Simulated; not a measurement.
# C3H12BNSi: molecular dynamics

The plan is to follow the molecule's vibrations and see whether its bonds hold. The start is relaxed first. Runs: 121 steps of 0.5 fs at constant energy, with velocities drawn for 50 K; 40 steps of 2 fs at constant energy, with velocities drawn for 1500 K. SMILES of the start: BCC(N)C[SiH3].

Method: UKS B3LYP/STO-3G.

### 1 Starting point

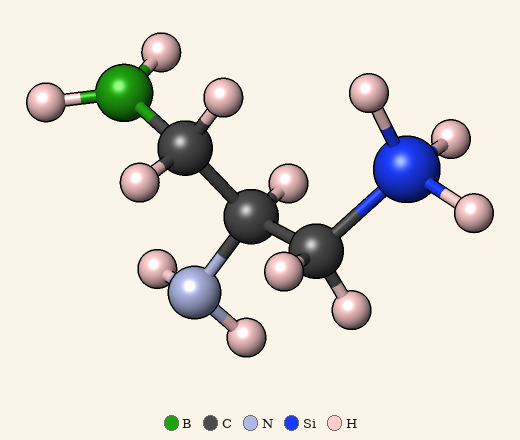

Start, viewed from a chosen angle; boron green, carbon dark grey, nitrogen light blue, silicon blue, hydrogen pink.

Structure file:

```xyz
18

B     1.5120   -1.7726   -1.2211
C     1.1101   -0.6681   -0.0954
C    -0.0651    0.2891   -0.5197
N     0.5089    1.2222   -1.5494
C    -0.5267    1.0947    0.6906
Si   -1.5923    0.1071    1.8841
H     0.6659   -2.4836   -1.6048
H     2.5842   -1.7385   -1.7124
H     0.8381   -1.2297    0.8491
H     2.0287   -0.0769    0.1682
H    -0.8973   -0.3047   -0.8874
H     0.7018    0.6709   -2.3837
H    -0.4143    1.8472   -1.8502
H     0.3039    1.5446    1.2844
H    -1.1669    1.9280    0.3660
H    -2.1519    1.0183    2.9254
H    -0.7781   -0.9122    2.5567
H    -2.6982   -0.5245    1.1514
```

### 2 Relaxing the start

input.yaml reads:

```yaml
crystal:
  periodic: [false, false, false]
  atoms:
    - { symbol: B, position_ang: [1.512, -1.7726, -1.2211] }
    - { symbol: C, position_ang: [1.1101, -0.6681, -0.0954] }
    - { symbol: C, position_ang: [-0.0651, 0.2891, -0.5197] }
    - { symbol: "N", position_ang: [0.5089, 1.2222, -1.5494] }
    - { symbol: C, position_ang: [-0.5267, 1.0947, 0.6906] }
    - { symbol: Si, position_ang: [-1.5923, 0.1071, 1.8841] }
    - { symbol: H, position_ang: [0.6659, -2.4836, -1.6048] }
    - { symbol: H, position_ang: [2.5842, -1.7385, -1.7124] }
    - { symbol: H, position_ang: [0.8381, -1.2297, 0.8491] }
    - { symbol: H, position_ang: [2.0287, -0.0769, 0.1682] }
    - { symbol: H, position_ang: [-0.8973, -0.3047, -0.8874] }
    - { symbol: H, position_ang: [0.7018, 0.6709, -2.3837] }
    - { symbol: H, position_ang: [-0.4143, 1.8472, -1.8502] }
    - { symbol: H, position_ang: [0.3039, 1.5446, 1.2844] }
    - { symbol: H, position_ang: [-1.1669, 1.928, 0.366] }
    - { symbol: H, position_ang: [-2.1519, 1.0183, 2.9254] }
    - { symbol: H, position_ang: [-0.7781, -0.9122, 2.5567] }
    - { symbol: H, position_ang: [-2.6982, -0.5245, 1.1514] }
magnetization:
  spin_polarized: true
basis:
  gaussian: { orbitals: STO-3G }
hamiltonian:
  xc: b3lyp
relax:
  f_tol: 0.02
  max_steps: 40
output:
  orbitals: {}
```

Run with:

```console
$ dft run input.yaml --threads 1 --pin off --max-ram 2048MiB --backend cpu --events-out ev --progress --plain --runs-dir out
```

Standard output, cut to the lines that bear on the results:

```text
Warning: RAYON_NUM_THREADS=1 ignored (pool sized by the plan → 1); use --threads N
[...]
Functional definition: B3LYP
[...]
681 factors; integrals over basis functions are off by at most 1.4e-5 eV
[...]
mean field -13191.87267711 eV, -484.7923791112 hartree, gradient 4.7e-5 eV, S^2 0.000000; 0 other end points of the search recorded, 0 dependent functions left out
[...]
reference -13191.87290660 eV, -484.7923875450 hartree; 28, 28 occupied and 18, 18 virtual orbitals, 681 factors
relax step   1: F+E_penalty+E_count = -13191.87267711 eV  Δ(F+E_penalty+E_count) = +0.000e0 eV  max|allowed force component| = 3.834e0 eV/Å  Δτ_max = 0.0000 Å  (24 SCF iters, accepted)
[...]
relax step   4: F+E_penalty+E_count = -13192.38151515 eV  Δ(F+E_penalty+E_count) = -1.582e-2 eV  max|allowed force component| = 5.105e-1 eV/Å  Δτ_max = 0.2000 Å  (25 SCF iters, accepted)
[...]
relax step   7: F+E_penalty+E_count = -13192.40888133 eV  Δ(F+E_penalty+E_count) = -5.187e-3 eV  max|allowed force component| = 4.403e-1 eV/Å  Δτ_max = 0.1950 Å  (25 SCF iters, accepted)
[...]
relax step  10: F+E_penalty+E_count = -13192.43305710 eV  Δ(F+E_penalty+E_count) = -1.158e-2 eV  max|allowed force component| = 1.171e-1 eV/Å  Δτ_max = 0.0998 Å  (24 SCF iters, accepted)
[...]
relax step  11: F+E_penalty+E_count = -13192.43030561 eV  Δ(F+E_penalty+E_count) = +2.751e-3 eV  max|allowed force component| = 4.006e-1 eV/Å  Δτ_max = 0.0990 Å  (24 SCF iters, rejected (line search))
[...]
relax step  12: F+E_penalty+E_count = -13192.43652447 eV  Δ(F+E_penalty+E_count) = -3.467e-3 eV  max|allowed force component| = 6.607e-2 eV/Å  Δτ_max = 0.0495 Å  (25 SCF iters, accepted)
[...]
682 factors; integrals over basis functions are off by at most 1.9e-5 eV
```

### 3 The output, continued: start relaxed

Output, continued:

```text
mean field evaluation 96: about -13192.4390 eV, gradient 3.0e-4 eV
mean field -13192.43897845 eV, -484.8131903019 hartree, gradient 9.6e-6 eV, S^2 0.000000; 0 other end points of the search recorded, 0 dependent functions left out
the calculation of the forces begins
reference -13192.43920754 eV, -484.8131987205 hartree; 28, 28 occupied and 18, 18 virtual orbitals, 682 factors
relax step  13: F+E_penalty+E_count = -13192.43897845 eV  Δ(F+E_penalty+E_count) = -2.454e-3 eV  max|allowed force component| = 4.937e-2 eV/Å  Δτ_max = 0.0496 Å  (25 SCF iters, accepted)
these checks for a lower state are left out or cut short: starts, cluster_reference, orbital_swaps, neighbouring_geometries, increment
682 factors; integrals over basis functions are off by at most 1.9e-5 eV
mean field -13192.44037753 eV, -484.8132417169 hartree, gradient 1.0e-5 eV, S^2 0.000000; 0 other end points of the search recorded, 0 dependent functions left out
the calculation of the forces begins
reference -13192.44060658 eV, -484.8132501343 hartree; 28, 28 occupied and 18, 18 virtual orbitals, 682 factors
relax step  14: F+E_penalty+E_count = -13192.44037753 eV  Δ(F+E_penalty+E_count) = -1.399e-3 eV  max|allowed force component| = 1.150e-1 eV/Å  Δτ_max = 0.0729 Å  (24 SCF iters, accepted)
these checks for a lower state are left out or cut short: starts, cluster_reference, orbital_swaps, neighbouring_geometries, increment
682 factors; integrals over basis functions are off by at most 1.7e-5 eV
mean field -13192.43545887 eV, -484.8130609594 hartree, gradient 1.7e-5 eV, S^2 0.000000; 0 other end points of the search recorded, 0 dependent functions left out
the calculation of the forces begins
reference -13192.43568719 eV, -484.8130693502 hartree; 28, 28 occupied and 18, 18 virtual orbitals, 682 factors
relax step  15: F+E_penalty+E_count = -13192.43545887 eV  Δ(F+E_penalty+E_count) = +4.919e-3 eV  max|allowed force component| = 2.546e-1 eV/Å  Δτ_max = 0.1125 Å  (25 SCF iters, rejected (line search))
these checks for a lower state are left out or cut short: starts, cluster_reference, orbital_swaps, neighbouring_geometries, increment
682 factors; integrals over basis functions are off by at most 1.8e-5 eV
mean field -13192.44230045 eV, -484.8133123831 hartree, gradient 1.0e-5 eV, S^2 0.000000; 0 other end points of the search recorded, 0 dependent functions left out
the calculation of the forces begins
reference -13192.44252920 eV, -484.8133207893 hartree; 28, 28 occupied and 18, 18 virtual orbitals, 682 factors
relax step  16: F+E_penalty+E_count = -13192.44230045 eV  Δ(F+E_penalty+E_count) = -1.923e-3 eV  max|allowed force component| = 2.907e-2 eV/Å  Δτ_max = 0.0562 Å  (25 SCF iters, accepted)
these checks for a lower state are left out or cut short: starts, cluster_reference, orbital_swaps, neighbouring_geometries, increment
682 factors; integrals over basis functions are off by at most 1.7e-5 eV
mean field -13192.44251742 eV, -484.8133203564 hartree, gradient 1.0e-5 eV, S^2 0.000000; 0 other end points of the search recorded, 0 dependent functions left out
the calculation of the forces begins
reference -13192.44274576 eV, -484.8133287478 hartree; 28, 28 occupied and 18, 18 virtual orbitals, 682 factors
relax step  17: F+E_penalty+E_count = -13192.44251742 eV  Δ(F+E_penalty+E_count) = -2.170e-4 eV  max|allowed force component| = 6.604e-2 eV/Å  Δτ_max = 0.0563 Å  (25 SCF iters, accepted)
these checks for a lower state are left out or cut short: starts, cluster_reference, orbital_swaps, neighbouring_geometries, increment
682 factors; integrals over basis functions are off by at most 1.7e-5 eV
mean field evaluation 128: about -13192.5351 eV, gradient 6.9e-3 eV
mean field -13192.44332158 eV, -484.8133499086 hartree, gradient 1.0e-5 eV, S^2 0.000000; 0 other end points of the search recorded, 0 dependent functions left out
the calculation of the forces begins
reference -13192.44354977 eV, -484.8133582946 hartree; 28, 28 occupied and 18, 18 virtual orbitals, 682 factors
relax step  18: F+E_penalty+E_count = -13192.44332158 eV  Δ(F+E_penalty+E_count) = -8.042e-4 eV  max|allowed force component| = 4.565e-2 eV/Å  Δτ_max = 0.0406 Å  (25 SCF iters, accepted)
these checks for a lower state are left out or cut short: starts, cluster_reference, orbital_swaps, neighbouring_geometries, increment
682 factors; integrals over basis functions are off by at most 1.5e-5 eV
mean field -13192.43951394 eV, -484.8132099805 hartree, gradient 1.1e-5 eV, S^2 0.000000; 0 other end points of the search recorded, 0 dependent functions left out
the calculation of the forces begins
reference -13192.43974199 eV, -484.8132183612 hartree; 28, 28 occupied and 18, 18 virtual orbitals, 682 factors
relax step  19: F+E_penalty+E_count = -13192.43951394 eV  Δ(F+E_penalty+E_count) = +3.808e-3 eV  max|allowed force component| = 2.554e-1 eV/Å  Δτ_max = 0.0809 Å  (25 SCF iters, rejected (line search))
these checks for a lower state are left out or cut short: starts, cluster_reference, orbital_swaps, neighbouring_geometries, increment
682 factors; integrals over basis functions are off by at most 1.7e-5 eV
mean field -13192.44354693 eV, -484.8133581903 hartree, gradient 2.4e-5 eV, S^2 0.000000; 0 other end points of the search recorded, 0 dependent functions left out
the calculation of the forces begins
reference -13192.44377521 eV, -484.8133665794 hartree; 28, 28 occupied and 18, 18 virtual orbitals, 682 factors
relax step  20: F+E_penalty+E_count = -13192.44354693 eV  Δ(F+E_penalty+E_count) = -2.254e-4 eV  max|allowed force component| = 4.197e-2 eV/Å  Δτ_max = 0.0236 Å  (21 SCF iters, accepted)
these checks for a lower state are left out or cut short: starts, cluster_reference, orbital_swaps, neighbouring_geometries, increment
682 factors; integrals over basis functions are off by at most 1.6e-5 eV
mean field -13192.44378454 eV, -484.8133669224 hartree, gradient 1.8e-5 eV, S^2 0.000000; 0 other end points of the search recorded, 0 dependent functions left out
the calculation of the forces begins
reference -13192.44401283 eV, -484.8133753116 hartree; 28, 28 occupied and 18, 18 virtual orbitals, 682 factors
relax step  21: F+E_penalty+E_count = -13192.44378454 eV  Δ(F+E_penalty+E_count) = -2.376e-4 eV  max|allowed force component| = 1.090e-2 eV/Å  Δτ_max = 0.0160 Å  (21 SCF iters, accepted)
682 factors; integrals over basis functions are off by at most 1.6e-5 eV
mean field evaluation 160: about -13192.4432 eV, gradient 2.9e-1 eV
mean field -13192.44378454 eV, -484.8133669224 hartree, gradient 1.8e-5 eV, S^2 0.000000; 1 other end points of the search recorded, 0 dependent functions left out
the calculation of the forces begins
reference -13192.44401283 eV, -484.8133753116 hartree; 28, 28 occupied and 18, 18 virtual orbitals, 682 factors
Total energy: -13192.44401283 eV, -484.8133753116 hartree
Atom 0 at     1.575818    -1.677131    -1.268729 Å, force    -0.008898     0.010898     0.005416 eV/Å
Atom 1 at     1.053357    -0.720893    -0.138140 Å, force     0.007921    -0.009837    -0.004929 eV/Å
Atom 2 at    -0.095602     0.271330    -0.531475 Å, force    -0.005789    -0.001912    -0.006912 eV/Å
Atom 3 at     0.469786     1.242602    -1.572021 Å, force    -0.002689     0.002326     0.007080 eV/Å
Atom 4 at    -0.616389     1.114438     0.682785 Å, force    -0.001118     0.002134    -0.001982 eV/Å
Atom 5 at    -1.522671     0.133497     2.015487 Å, force     0.000546     0.000017    -0.004891 eV/Å
Atom 6 at     0.977791    -1.838190    -2.268241 Å, force     0.000898    -0.000590    -0.002221 eV/Å
Atom 7 at     2.568982    -2.283730    -1.105751 Å, force     0.001693    -0.003053     0.001882 eV/Å
Atom 8 at     0.698933    -1.383341     0.679310 Å, force     0.001563     0.000028     0.001543 eV/Å
Atom 9 at     1.890296    -0.148593     0.300860 Å, force    -0.001685    -0.000232     0.001788 eV/Å
Atom 10 at    -0.943469    -0.322437    -0.946619 Å, force     0.003118     0.002046     0.001223 eV/Å
Atom 11 at     0.645501     0.636472    -2.428592 Å, force    -0.000845    -0.003539    -0.001505 eV/Å
Atom 12 at    -0.371478     1.813141    -1.883916 Å, force     0.001643     0.001499    -0.001144 eV/Å
Atom 13 at     0.238866     1.651656     1.120220 Å, force    -0.000593     0.001450     0.001593 eV/Å
Atom 14 at    -1.299137     1.885556     0.290297 Å, force     0.000028    -0.000361     0.001725 eV/Å
Atom 15 at    -2.070369     1.042865     2.994915 Å, force     0.001435     0.000113    -0.001295 eV/Å
Atom 16 at    -0.633358    -0.785322     2.686591 Å, force     0.000398    -0.000180     0.001624 eV/Å
Atom 17 at    -2.604056    -0.620618     1.424818 Å, force     0.002374    -0.000806     0.001005 eV/Å
Dipole moment:    -0.270828    -0.104124    -0.004444 e Å
```

It took 2.5 min on 1 thread of Arm Neoverse V1, shared host; peak memory 0.19 GiB.

Step by step:

| step | energy from step 1 (eV) | largest force component (eV/Å) |
| --- | --- | --- |
| 1 | 0.0000 | 3.8341 |
| 2 | -0.3339 | 1.4069 |
| 3 | -0.4930 | 0.4814 |
| 4 | -0.5088 | 0.5105 |
| 5 | -0.5219 | 0.1562 |
| 6 | -0.5310 | 0.0838 |
| 7 | -0.5362 | 0.4403 |
| 8 | -0.5488 | 0.1723 |
| 9x | -0.4389 | 0.8519 |
| 10 | -0.5604 | 0.1171 |
| 11x | -0.5576 | 0.4006 |
| 12 | -0.5638 | 0.0661 |
| 13 | -0.5663 | 0.0494 |
| 14 | -0.5677 | 0.1150 |
| 15x | -0.5628 | 0.2546 |
| 16 | -0.5696 | 0.0291 |
| 17 | -0.5698 | 0.0660 |
| 18 | -0.5706 | 0.0456 |
| 19x | -0.5668 | 0.2554 |
| 20 | -0.5709 | 0.0420 |
| 21 | -0.5711 | 0.0109 |

Step 1 is the start. 4 steps were tried and not accepted (marked x).

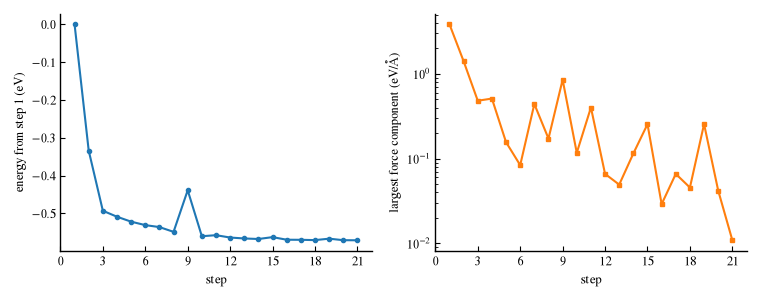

How energy and force went from step to step.

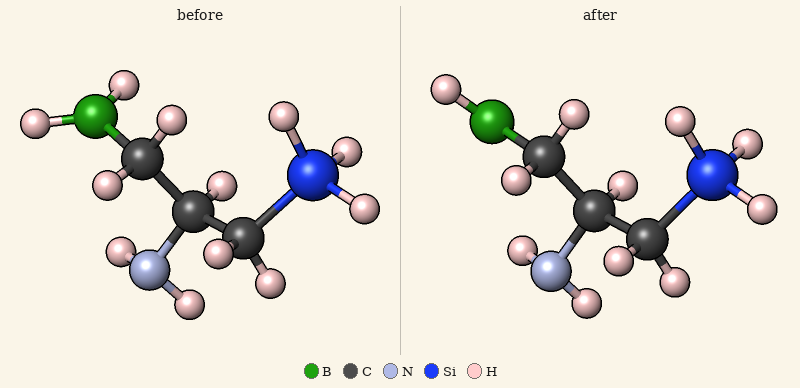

Before and after, at one scale.

After: Bond lengths (14 of 17 bonds, heavy atoms first): B1–C2 1.570 Å, C2–C3 1.568 Å, C3–N4 1.532 Å, C3–C5 1.567 Å, C5–Si6 1.887 Å, B1–H7 1.176 Å, B1–H8 1.175 Å, C2–H9 1.110 Å, C2–H10 1.105 Å, C3–H11 1.115 Å, N4–H12 1.064 Å, N4–H13 1.063 Å, C5–H14 1.101 Å, C5–H15 1.102 Å. Angles (14 of 30 angles, heavy atoms first): B1–C2–C3 116.6°, C2–C3–N4 107.5°, C2–C3–C5 112.9°, N4–C3–C5 107.9°, C3–C5–Si6 115.3°, B1–C2–H9 105.8°, B1–C2–H10 110.5°, C3–C2–H9 109.2°, C3–C2–H10 109.1°, C2–B1–H7 121.8°, C2–B1–H8 119.7°, C2–C3–H11 108.3°, N4–C3–H11 111.4°, C5–C3–H11 108.8°.

### 4 Run 1

121 steps of 0.5 fs at constant energy, with velocities drawn for 50 K, from the relaxed start. H is given a mass of 3.016 u.

input.yaml reads:

```yaml
crystal:
  periodic: [false, false, false]
  atoms:
    - { symbol: B, position_ang: [1.575818, -1.677131, -1.268729] }
    - { symbol: C, position_ang: [1.053357, -0.720893, -0.13814] }
    - { symbol: C, position_ang: [-0.095602, 0.27133, -0.531475] }
    - { symbol: "N", position_ang: [0.469786, 1.242602, -1.572021] }
    - { symbol: C, position_ang: [-0.616389, 1.114438, 0.682785] }
    - { symbol: Si, position_ang: [-1.522671, 0.133497, 2.015487] }
    - { symbol: H, position_ang: [0.977791, -1.83819, -2.268241] }
    - { symbol: H, position_ang: [2.568982, -2.28373, -1.105751] }
    - { symbol: H, position_ang: [0.698933, -1.383341, 0.67931] }
    - { symbol: H, position_ang: [1.890296, -0.148593, 0.30086] }
    - { symbol: H, position_ang: [-0.943469, -0.322437, -0.946619] }
    - { symbol: H, position_ang: [0.645501, 0.636472, -2.428592] }
    - { symbol: H, position_ang: [-0.371478, 1.813141, -1.883916] }
    - { symbol: H, position_ang: [0.238866, 1.651656, 1.12022] }
    - { symbol: H, position_ang: [-1.299137, 1.885556, 0.290297] }
    - { symbol: H, position_ang: [-2.070369, 1.042865, 2.994915] }
    - { symbol: H, position_ang: [-0.633358, -0.785322, 2.686591] }
    - { symbol: H, position_ang: [-2.604056, -0.620618, 1.424818] }
magnetization:
  spin_polarized: true
basis:
  gaussian: { orbitals: STO-3G }
hamiltonian:
  xc: b3lyp
md:
  timestep: 0.5
  n_steps: 121
  ensemble: nve
  temperature: 50.0
  initial_velocities: maxwell_boltzmann
  seed: 835111
  masses: [{ species: H, mass: 3.016 }]
```

Run with:

```console
$ dft run input.yaml --threads 1 --pin off --max-ram 2048MiB --backend cpu --events-out ev --progress --plain --runs-dir out
```

Standard output, cut to the lines that bear on the results:

```text
Warning: RAYON_NUM_THREADS=1 ignored (pool sized by the plan → 1); use --threads N
[...]
[... 1 set-up line as earlier in the session ...]
[...]
678 factors; integrals over basis functions are off by at most 1.7e-5 eV
[...]
mean field -13192.44379520 eV, -484.8133673141 hartree, gradient 1.8e-5 eV, S^2 0.000000; 0 other end points of the search recorded, 0 dependent functions left out
[...]
reference -13192.44402395 eV, -484.8133757204 hartree; 28, 28 occupied and 18, 18 virtual orbitals, 678 factors
md step     0: t =     0.00 fs  T =    50.0 K  F+E_penalty+E_count = -13192.44379520 eV  E_kin = 0.103408 eV  conserved = -13192.34038720 eV  (24 SCF iters)
[...]
md step    14: t =     7.00 fs  T =    27.9 K  F+E_penalty+E_count = -13192.39791044 eV  E_kin = 0.057653 eV  conserved = -13192.34025776 eV  (21 SCF iters)
[...]
md step    28: t =    14.00 fs  T =    26.1 K  F+E_penalty+E_count = -13192.39431404 eV  E_kin = 0.054081 eV  conserved = -13192.34023353 eV  (20 SCF iters)
[...]
md step    42: t =    21.00 fs  T =    29.6 K  F+E_penalty+E_count = -13192.40153681 eV  E_kin = 0.061306 eV  conserved = -13192.34023057 eV  (21 SCF iters)
[...]
md step    56: t =    28.00 fs  T =    26.6 K  F+E_penalty+E_count = -13192.39531509 eV  E_kin = 0.055097 eV  conserved = -13192.34021858 eV  (21 SCF iters)
md step    57: t =    28.50 fs  T =    26.6 K  F+E_penalty+E_count = -13192.39524937 eV  E_kin = 0.055031 eV  conserved = -13192.34021817 eV  (21 SCF iters)
md step    58: t =    29.00 fs  T =    26.9 K  F+E_penalty+E_count = -13192.39577890 eV  E_kin = 0.055556 eV  conserved = -13192.34022326 eV  (18 SCF iters)
```

### 5 The output, continued: dynamics from the start

The log, continued, cut to the lines that bear on the results:

```text
md step    59: t =    29.50 fs  T =    27.4 K  F+E_penalty+E_count = -13192.39682251 eV  E_kin = 0.056589 eV  conserved = -13192.34023314 eV  (19 SCF iters)
[...]
md step    74: t =    37.00 fs  T =    27.0 K  F+E_penalty+E_count = -13192.39604420 eV  E_kin = 0.055811 eV  conserved = -13192.34023326 eV  (21 SCF iters)
[...]
md step    89: t =    44.50 fs  T =    23.7 K  F+E_penalty+E_count = -13192.38925682 eV  E_kin = 0.049043 eV  conserved = -13192.34021366 eV  (19 SCF iters)
[...]
md step   104: t =    52.00 fs  T =    31.4 K  F+E_penalty+E_count = -13192.40512470 eV  E_kin = 0.064856 eV  conserved = -13192.34026901 eV  (21 SCF iters)
[...]
md step   119: t =    59.50 fs  T =    29.8 K  F+E_penalty+E_count = -13192.40195635 eV  E_kin = 0.061678 eV  conserved = -13192.34027827 eV  (21 SCF iters)
[...]
Atom 8 at     0.512197    -1.489956     0.563527 Å, force    -0.252796    -0.243023     0.259389 eV/Å
Atom 9 at     1.734826    -0.268307     0.455916 Å, force     0.350107     0.230610     0.091850 eV/Å
Atom 10 at    -0.977333    -0.277587    -1.029519 Å, force    -0.073588    -0.111245    -0.253226 eV/Å
Atom 11 at     0.674209     0.707680    -2.448179 Å, force    -0.008415     0.047980     0.212144 eV/Å
Atom 12 at    -0.262010     1.909027    -1.821979 Å, force     0.032476     0.040415    -0.021040 eV/Å
Atom 13 at     0.134048     1.712986     1.041731 Å, force     0.116912    -0.109013    -0.069466 eV/Å
Atom 14 at    -1.394884     1.817472     0.208663 Å, force    -0.266844     0.085933     0.021736 eV/Å
Atom 15 at    -2.081505     1.079967     2.956577 Å, force     0.074850    -0.049538    -0.098266 eV/Å
Atom 16 at    -0.491502    -0.626197     2.766453 Å, force     0.046835     0.030649    -0.025969 eV/Å
Atom 17 at    -2.507572    -0.781846     1.615549 Å, force     0.040553     0.059791    -0.200400 eV/Å
Dipole moment:    -0.297126    -0.088965    -0.050621 e Å
```

Wall time 13 min (1 thread of Arm Neoverse V1, shared host); peak memory 0.18 GiB.

(Continued in part 2 of 2.)
